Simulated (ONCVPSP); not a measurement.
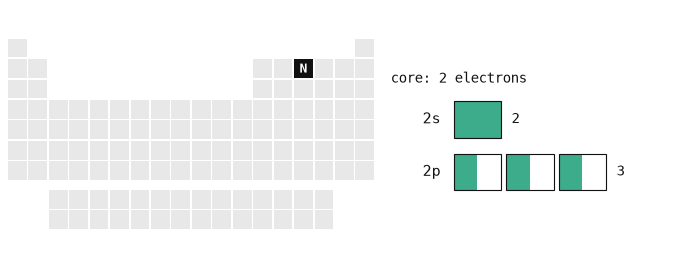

Figure 1. Left, the place of nitrogen in the periodic table; right, the valence shells of the reference configuration: a box for each of the 2l + 1 orbitals, shaded by the share of the shell that is filled, with the electron count at the right.

# Pseudopotential generation, with input and output: N

Nitrogen (N, Z = 7), core [He], reference valence 2s2 2p3, valence charge 5. Computed at this level: ONCV potential, PBE, scalar-relativistic, made with ONCVPSP 4.0.1.

**Input file**
```
# ATOM AND REFERENCE CONFIGURATION
# atsym  z   nc   nv     iexc    psfile
  N 7.00    1    2        4      upf
#
#   n    l    f
    1    0    2.00
    2    0    2.00
    2    1    3.00
#
# PSEUDOPOTENTIAL AND OPTIMIZATION
# lmax
    2
#
#   l,   rc,      ep,       ncon, nbas, qcut
    0    1.05    0.00    4    8    7.30
    1    1.55    0.00    4    7    7.20
    2    1.35    0.41    4    8    7.20
#
# LOCAL POTENTIAL
# lloc, lpopt,  rc(5),   dvloc0
    4    5    0.80    2.00
#
# VANDERBILT-KLEINMAN-BYLANDER PROJECTORs
# l, nproj, debl
    0    2    3.70
    1    2    2.60
    2    3    1.50
#
# MODEL CORE CHARGE
# icmod, fcfact, rcfact
    0    0.00    0.00
#
# LOG DERIVATIVE ANALYSIS
# epsh1, epsh2, depsh
   -2.00    5.00    0.02
#
# OUTPUT GRID
# rlmax, drl
    6.00    0.01
#
# TEST CONFIGURATIONS
# ncnf
    4
# nvcnf
#   n    l    f
    2
    2    0    2.00
    2    1    2.00
#
    2
    2    0    2.00
    2    1    1.00
#
    2
    2    0    2.00
    2    1    0.00
#
    2
    2    0    1.00
    2    1    3.00
#
```

Hardware: 1 CPU thread, shared host.

Command:
```bash
oncvpsp.x < N.dat > N.out
```

**Log (extracts)**
```
ONCVPSP  (Optimized Norm-Conservinng Vanderbilt PSeudopotential)
scalar-relativistic version 4.0.1

#   n    l    f        energy (Ha)
    1    0    2.00    -1.4138222E+01
    2    0    2.00    -6.8290674E-01
    2    1    3.00    -2.6054783E-01

Reference configufation results
  iterations    23
  all-electron total energy (Ha)   -5.44530351D+01

Begin loop to  construct optimized pseudo wave functions
and semi-local pseudopoentials for all angular momenta

   Wellstate for l =  0  n =  4
     eigenvalue =   3.0171
     asymptotic potential =   3.5171
     half-point radius =  2.7358

Calculating optimized projector #   1

 for l=   0

    Fraction of norm inside rc  0.371724
    Optimizing pswf for qcut=   7.29 a_B^-1,  ecut=  26.55 Ha
    Residual kinetic energy error=  5.93D-04 Ha

    Energy error per electron        Cutoff
         Ha          eV             Ha
         0.01000     0.27211       16.36
         0.00100     0.02721       24.54
         0.00010     0.00272       89.83
         0.00001     0.00027      156.77

Calculating optimized projector #   2

 for l=   0

    Fraction of norm inside rc  0.073595
    Optimizing pswf for qcut=   7.29 a_B^-1,  ecut=  26.55 Ha
    Residual kinetic energy error=  8.58D-04 Ha

    Energy error per electron        Cutoff
         Ha          eV             Ha
         0.01000     0.27211       17.12
         0.00100     0.02721       25.91
         0.00010     0.00272       52.03
         0.00001     0.00027      110.41

   Wellstate for l =  1  n =  4
     eigenvalue =   2.3395
     asymptotic potential =   2.8395
     half-point radius =  3.2440

Calculating optimized projector #   1

 for l=   1

    Fraction of norm inside rc  0.622526
    Optimizing pswf for qcut=   7.21 a_B^-1,  ecut=  25.97 Ha
    Residual kinetic energy error=  1.06D-04 Ha

    Energy error per electron        Cutoff
         Ha          eV             Ha
         0.01000     0.27211       16.53
         0.00100     0.02721       21.53
         0.00010     0.00272       26.95
         0.00001     0.00027       59.02

Calculating optimized projector #   2

 for l=   1

    Fraction of norm inside rc  0.128517
    Optimizing pswf for qcut=   7.21 a_B^-1,  ecut=  25.97 Ha
    Residual kinetic energy error=  8.64D-04 Ha

    Energy error per electron        Cutoff
         Ha          eV             Ha
         0.01000     0.27211       19.62
         0.00100     0.02721       25.79
         0.00010     0.00272       61.92
         0.00001     0.00027       81.72

   Wellstate for l =  2  n =  3
     eigenvalue =   0.4100
     asymptotic potential =   0.9100
     half-point radius =  5.5473

   Wellstate for l =  2  n =  4
     eigenvalue =   1.9100
     asymptotic potential =   2.4100
     half-point radius =  3.4710

   Wellstate for l =  2  n =  5
     eigenvalue =   3.4100
     asymptotic potential =   3.9100
     half-point radius =  3.4854

Calculating optimized projector #   1

 for l=   2

    Fraction of norm inside rc  0.011129
    Optimizing pswf for qcut=   7.19 a_B^-1,  ecut=  25.82 Ha
    Residual kinetic energy error=  2.02D-06 Ha

    Energy error per electron        Cutoff
         Ha          eV             Ha
         0.01000     0.27211        2.25
         0.00100     0.02721        6.94
         0.00010     0.00272       14.16
         0.00001     0.00027       21.12

Calculating optimized projector #   2

 for l=   2

    Fraction of norm inside rc  0.118923
    Optimizing pswf for qcut=   7.19 a_B^-1,  ecut=  25.82 Ha
    Residual kinetic energy error=  7.07D-05 Ha

    Energy error per electron        Cutoff
         Ha          eV             Ha
         0.01000     0.27211       10.27
         0.00100     0.02721       17.95
         0.00010     0.00272       24.83
         0.00001     0.00027       41.27

Calculating optimized projector #   3

 for l=   2

    Fraction of norm inside rc  0.124582
    Optimizing pswf for qcut=   7.19 a_B^-1,  ecut=  25.82 Ha
    Residual kinetic energy error=  2.85D-04 Ha

    Energy error per electron        Cutoff
         Ha          eV             Ha
         0.01000     0.27211       14.06
         0.00100     0.02721       21.89
         0.00010     0.00272       28.78
         0.00001     0.00027       49.25

Construct Vanderbilt / Kleinmman-Bylander projectors

B matrix Hermiticity error, ll=   0
   1   2   -1.9585E-04

  Orthonormal projector coefficients  9.1133E+00  1.5169E+00

B matrix Hermiticity error, ll=   1
   1   2   -8.7593E-05

  Orthonormal projector coefficients -2.7373E+00 -9.2334E-01

B matrix Hermiticity error, ll=   2
   1   2    6.8725E-06
   1   3   -1.8186E-05
   2   3    3.8498E-05

  Orthonormal projector coefficients -1.9179E+02 -1.4878E+00 -4.3792E-01

Pseudoatom total energy   -9.607007

Diagnostic tests using Vanderbilt-Kleinman-Bylander pseudopotentials
  1 or more projectors used as specified by nproj input data

   l    rcore       rmatch      e in        delta e   norm test  slope test

   0   1.0519859   1.0839265  -0.6829067  -0.0000100   1.0000390   1.0001011
   0   1.0519859   1.0839265   3.0170933   0.0000043   1.0002374   1.0002374

   1   1.5519534   1.5990740  -0.2605478  -0.0000022   1.0000228   1.0000325
   1   1.5519534   1.5990740   2.3394522   0.0000305   1.0000847   1.0000847

   2   1.3524621   1.3935258   0.4100000   0.0000124   1.0000445   1.0000445
   2   1.3524621   1.3935258   1.9100000   0.0000311   1.0000802   1.0000802
   2   1.3524621   1.3935258   3.4100000   0.0000338   1.0001450   1.0001450

 Testing for bound ghosts
   n   l    E NL Schr. Eq   E Basis Diag.   E Cutoff

   1   0       -0.682917       -0.654787    235.60

   2   1       -0.260550       -0.254409     92.05

       2                      -90.148362    240.37  WARNING - GHOST(-)

 Testing for highly-localized positive-energy ghosts
       l    <radius>/rc     E Basis Diag.   E Cutoff

Test configuration 0

   n   l     f        eae           eps        diff
   1   0  2.0000  -14.13822183
   2   0  2.0000   -0.68290674   -0.68291672   -9.98D-06
   2   1  3.0000   -0.26054783   -0.26055002   -2.19D-06

    Total energies and differences
      AE_ref= -5.44530351D+01  AE_tst= -5.44530351D+01  dif=  0.00D+00
      PS_ref= -9.60700675D+00  PS_tst= -9.60700675D+00  dif=  4.44D-14
      PSP excitation error= -4.44D-14

Test configuration 1

   n   l     f        eae           eps        diff
   1   0  2.0000  -14.76144207
   2   0  2.0000   -1.19296401   -1.19271889    2.45D-04
   2   1  2.0000   -0.76027961   -0.75787860    2.40D-03

    Total energies and differences
      AE_ref= -5.44530351D+01  AE_tst= -5.39535657D+01  dif=  4.99D-01
      PS_ref= -9.60700675D+00  PS_tst= -9.10834256D+00  dif=  4.99D-01
      PSP excitation error=  8.05D-04

Test configuration 2

   n   l     f        eae           eps        diff
   1   0  2.0000  -15.57681778
   2   0  2.0000   -1.80659260   -1.80252931    4.06D-03
   2   1  1.0000   -1.37852229   -1.36601677    1.25D-02

    Total energies and differences
      AE_ref= -5.44530351D+01  AE_tst= -5.28932188D+01  dif=  1.56D+00
      PS_ref= -9.60700675D+00  PS_tst= -8.05447138D+00  dif=  1.55D+00
      PSP excitation error=  7.28D-03

Test configuration 3

   n   l     f        eae           eps        diff
   1   0  2.0000  -16.56788995
   2   0  2.0000   -2.50354763   -2.48604739    1.75D-02

    Total energies and differences
      AE_ref= -5.44530351D+01  AE_tst= -5.11629894D+01  dif=  3.29D+00
      PS_ref= -9.60700675D+00  PS_tst= -6.34844716D+00  dif=  3.26D+00
      PSP excitation error=  3.15D-02

Test configuration 4

   n   l     f        eae           eps        diff
   1   0  2.0000  -14.76836705
   2   0  1.0000   -1.19709704   -1.19904687   -1.95D-03
   2   1  3.0000   -0.76390853   -0.76473291   -8.24D-04

    Total energies and differences
      AE_ref= -5.44530351D+01  AE_tst= -5.35206244D+01  dif=  9.32D-01
      PS_ref= -9.60700675D+00  PS_tst= -8.67380680D+00  dif=  9.33D-01
      PSP excitation error= -7.89D-04
```

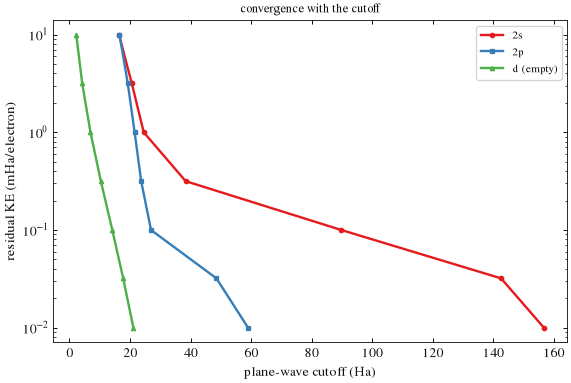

Figure 2. Residual kinetic energy of the pseudo-waves (the first of each channel, and further valence shells) beyond the plane-wave cutoff, as the generator prints it.

- Cutoffs for 1 mHa per electron: 2s: 25 Ha; 2p: 22 Ha; d (empty): 6.9 Ha.
- Cutoffs for the occupied states: 25 Ha for 1 mHa and 90 Ha for 0.1 mHa per electron. The first is set by 2s. The potential isn't sound: its ghost test gives GHOST(-) flagged for d at -2453.1 eV; no localised positive-energy state flagged.

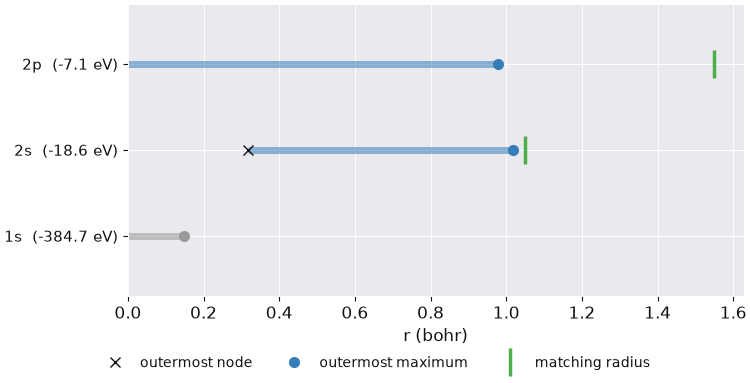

Figure 3. Outer shells of the all-electron reference atom: each bar runs from the outermost node (or the nucleus) to the outermost maximum of u(r); the tick is the radius chosen for the pseudo-wave. Shells without a tick have no pseudo-wave of their own. Levels, nodes and maxima are from ld1.x, scalar-relativistic.

- Radii against the shells: 2s: 1.05 bohr, outside the maximum; 2p: 1.55 bohr, outside the maximum.

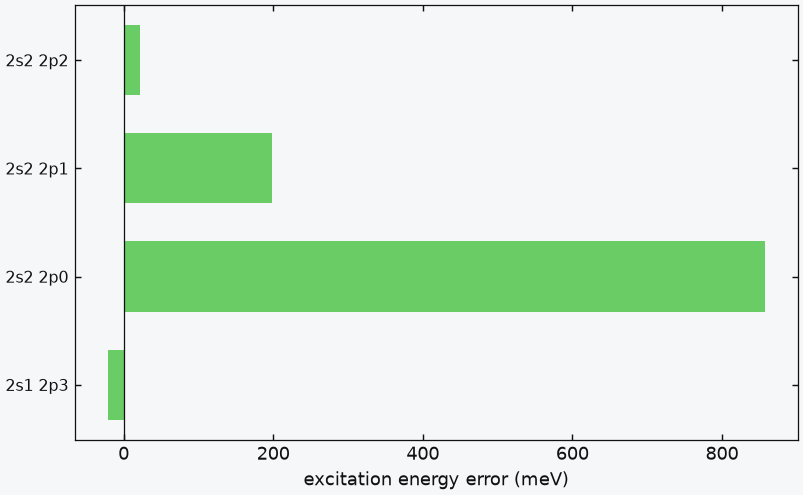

Figure 4. Errors, all-electron minus pseudo, of the energies of valence configurations relative to the unpolarised reference 2s2 2p3.

- Worst configuration: 2s2 2p0 (charge +3): the error is +857 meV on an all-electron energy of +89.53 eV relative to the reference, or 0.96 %.
- Errors in meV: 2s2 2p2: +22; 2s2 2p1: +198; 2s2 2p0: +857; 2s1 2p3: -21.
- Configurations within 10 meV and within 50 meV: 0 and 2 of 4.

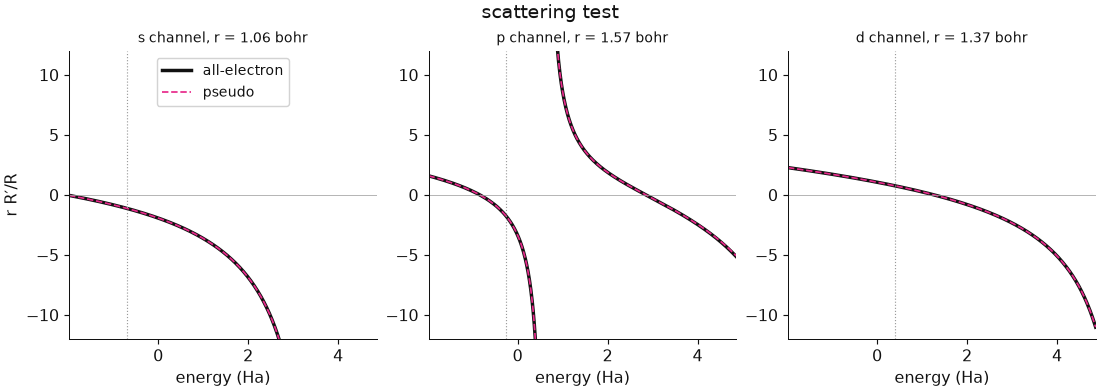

Figure 5. Logarithmic derivatives r R′/R at the test radius against energy, all-electron atom (solid) and pseudo-atom (dashed). Here R(r) is the radial function. The dotted line marks the reference energy of the channel. Not drawn: f: not judged.

- Zeros of the logarithmic derivative: s: all-electron nowhere, pseudo nowhere; p: all-electron -0.8 and 2.9 Ha, pseudo -0.8 and 2.9 Ha; d: all-electron 1.3 Ha, pseudo 1.3 Ha.
- Ghost states: the plot shows none: pseudo and all-electron curves have the same branches in all channels drawn. The separate test gives: GHOST(-) flagged for d at -2453.1 eV; no localised positive-energy state flagged. The bound ghosts lie below the range of the plot.
- Poles, where the radial function vanishes at the test radius: s: all-electron at 3.9 Ha, pseudo at 3.9 Ha; p: all-electron at 0.6 Ha, pseudo at 0.6 Ha; d: all-electron at no energy in the range, pseudo at no energy in the range.

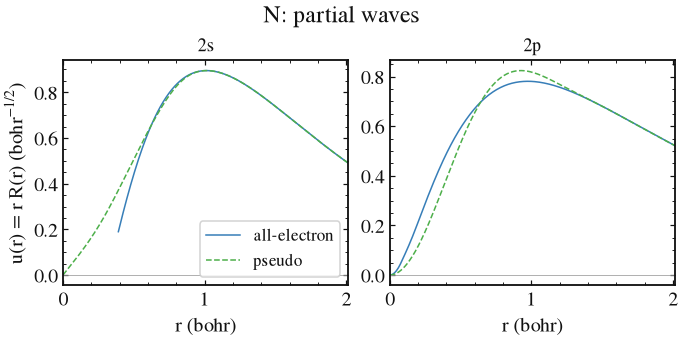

Figure 6. Pseudo-waves (dashed) against the all-electron radial functions (solid). The innermost oscillations of some all-electron curves aren't drawn. Reference configuration 2s2 2p3.

- Matching radii: 2s at 1.05 bohr; 2p at 1.55 bohr. The curves merge smoothly, so the plot gives these only roughly.
- Nodes of the pseudo-waves: 2s has no node; 2p has no node.

**Results in brief**

- outcome: generated, with a ghost state
- cutoffs needed: 25 Ha and 90 Ha (the cutoffs at which the residual kinetic energy of the hardest occupied pseudo-wave falls to 1 and 0.1 mHa per electron)
- ghost test: GHOST(-) flagged for d at -2453.1 eV; no localised positive-energy state flagged
- largest excitation error: +857 meV (all-electron minus pseudo) for 2s2 2p0, out of 4 test configurations
- range over which the phases arctan(r R′/R) at the test radius agree within 0.05 rad (a looser test near the poles than one of phase shifts): s: over the whole range computed; p: over the whole range computed; d: over the whole range computed; f: not judged, local potential alone
- wall time: 2.7 s

**Notes**

The potential has a bound ghost state, so it can't be used as it stands. An excitation error of 857 meV in its own tests makes this a poorly transferable potential.
